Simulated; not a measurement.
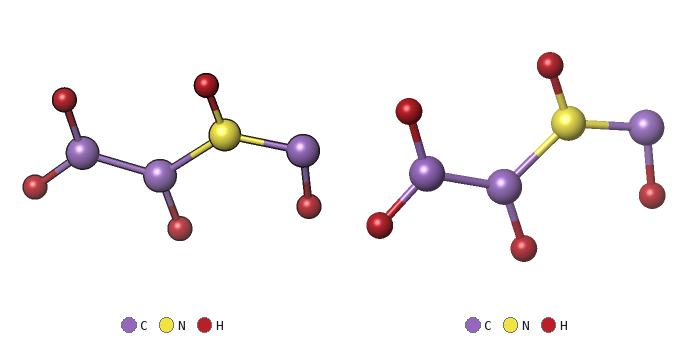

(Drawn from a calculation with the program.)

The same structure drawn twice, from different directions.

Identify the structure.

It has 9 atoms: 3 carbon, 5 hydrogen and 1 nitrogen (C₃H₅N). This geometry has Cs symmetry. All atoms lie on one plane. Coordination: 2 C trigonal planar; 1 C bent; 1 N trigonal planar.

Timing: a run of the calculation behind this (9 atoms in its input) took 16 s of wall time on 2 threads of Intel Xeon Platinum 8259CL. The host was shared, and the program was a development build.
